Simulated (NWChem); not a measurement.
**Run report: CH₃F₂O₂Ta, energy and gradient calculation**

- system: CH₃F₂O₂Ta
- method: PBE/def2-SVP, RKS, core potentials def2-SVP (NWChem 7.3.0)

The geometry comes from this level: PBE0-D4/def2-TZVP.

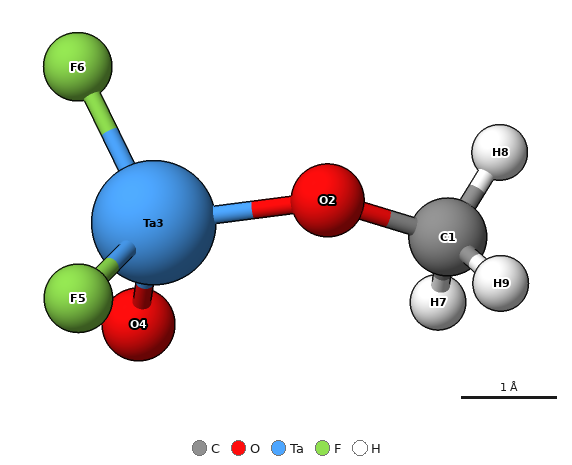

Fig. 1: The structure (ball-and-stick view, seen at a tilt; atoms are numbered from 1 in the order of the input). Sticks mark near contacts.

## Input
```python
from ase.io import read
from ase.calculators.nwchem import NWChem

molecule = read('ch3f2o2ta.xyz')

calc = NWChem(
    label='ch3f2o2ta',
    theory='dft',
    memory='2200 mb',
    basis='def2-SVP',
    basispar='spherical bse',
    dft={'xc': 'xpbe96 cpbe96', 'mult': '1', 'grid': 'fine', 'convergence': 'energy 1e-08', 'iterations': '100', 'mulliken': None},
    **{'ecp bse': {'Ta library': 'def2-SVP'}},
)
molecule.calc = calc

forces = molecule.get_forces()
e = molecule.get_potential_energy()
print(f"E = {e:.6f} eV")
print("forces (eV/A):")
for s, f in zip(molecule.symbols, forces):
    print(f"{s:2s} {f[0]:10.5f} {f[1]:10.5f} {f[2]:10.5f}")
print("dipole (e A):", molecule.get_dipole_moment().round(4))
```

## File ch3f2o2ta.xyz
```
9
CH3F2O2Ta PBE
C     -0.537700    -1.004800    -1.128300
O     -0.486100     0.164700    -0.345900
Ta     0.467800     0.982500     1.035400
O      1.717100    -0.103500     1.485700
F      1.252900     2.578600     0.423100
F     -0.652600     1.256600     2.521500
H      0.262700    -1.693400    -0.845900
H     -1.504300    -1.491200    -0.981500
H     -0.431400    -0.735900    -2.181300
```

## File ch3f2o2ta.nwi
```
title "ch3f2o2ta"

permanent_dir ch3f2o2ta

scratch_dir ch3f2o2ta

start ch3f2o2ta

geometry units angstrom nocenter noautosym noautoz
  C  -5.3769999999999996e-01 -1.0047999999999999e+00 -1.1283000000000001e+00
  O  -4.8609999999999998e-01 1.6470000000000001e-01 -3.4589999999999999e-01
  Ta 4.6779999999999999e-01 9.8250000000000004e-01 1.0354000000000001e+00
  O  1.7171000000000001e+00 -1.0349999999999999e-01 1.4857000000000000e+00
  F  1.2528999999999999e+00 2.5785999999999998e+00 4.2309999999999998e-01
  F  -6.5259999999999996e-01 1.2565999999999999e+00 2.5215000000000001e+00
  H  2.6269999999999999e-01 -1.6934000000000000e+00 -8.4589999999999999e-01
  H  -1.5043000000000000e+00 -1.4912000000000001e+00 -9.8150000000000004e-01
  H  -4.3140000000000001e-01 -7.3590000000000000e-01 -2.1812999999999998e+00
end

memory 2200 mb

basis spherical bse noprint
   * library def2-SVP
end

dft
  xc xpbe96 cpbe96
  mult 1
  grid fine
  convergence energy 1e-08
  iterations 100
  mulliken
end
ecp bse
  Ta library def2-SVP
end

task dft gradient
```

Launched with:
```bash
export ASE_NWCHEM_COMMAND="nwchem PREFIX.nwi > PREFIX.nwo"
python run.py
```

## The program's output
```
E = -12154.554400 eV
forces (eV/A):
C    -0.00663    0.31157    0.19144
O    -0.29964   -0.13534   -0.35821
Ta   -0.57968    0.80069   -0.02083
O     0.94838   -0.86065    0.31871
F     0.33414    0.50162   -0.22219
F    -0.35332    0.02417    0.53489
H     0.42531   -0.42315    0.11390
H    -0.51797   -0.30936    0.03800
H     0.04952    0.09045   -0.59572
dipole (e A): [-0.3914 -0.2241 -0.4962]
```

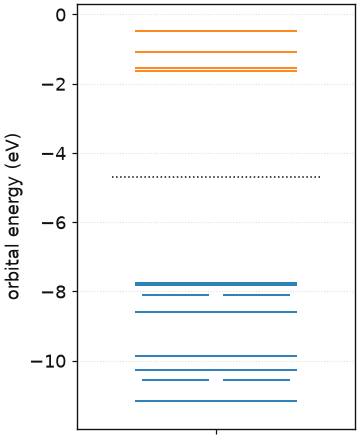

Fig. 2: Orbital energies near the frontier; the dotted line parts filled from empty levels, and levels within 0.02 eV of each other stand side by side. Highest filled −7.74 eV, lowest empty −1.63 eV, 6.11 eV apart.

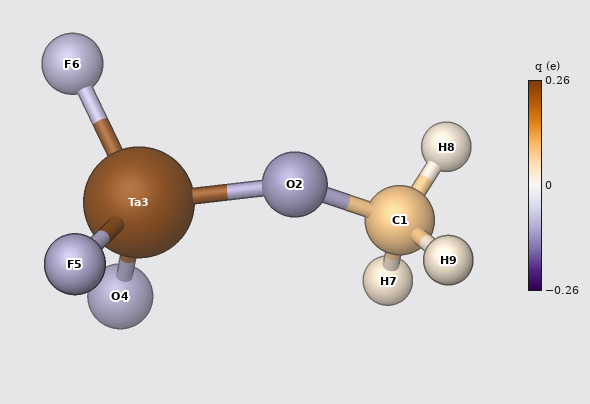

Fig. 3: Löwdin charges, as the colour of each atom (ball-and-stick view, seen at a tilt; atoms are numbered from 1 in the order of the input). By element: C +0.09, O −0.12, Ta +0.25, F −0.10 and H +0.03 to +0.04 e.

## Summary

| quantity | value |
| --- | --- |
| outcome | converged |
| total energy | −446.671639 hartree |
| basis functions | 117 |
| largest force | 1.320 eV/Å |
| HOMO | −7.74 eV |
| LUMO | −1.63 eV |
| dipole moment | 3.22 D |
| hardware | 1 thread of Intel Xeon (Sapphire Rapids), 16 GiB of memory available, shared host |
| wall time | 51 s |
| peak memory | 0.14 GiB |
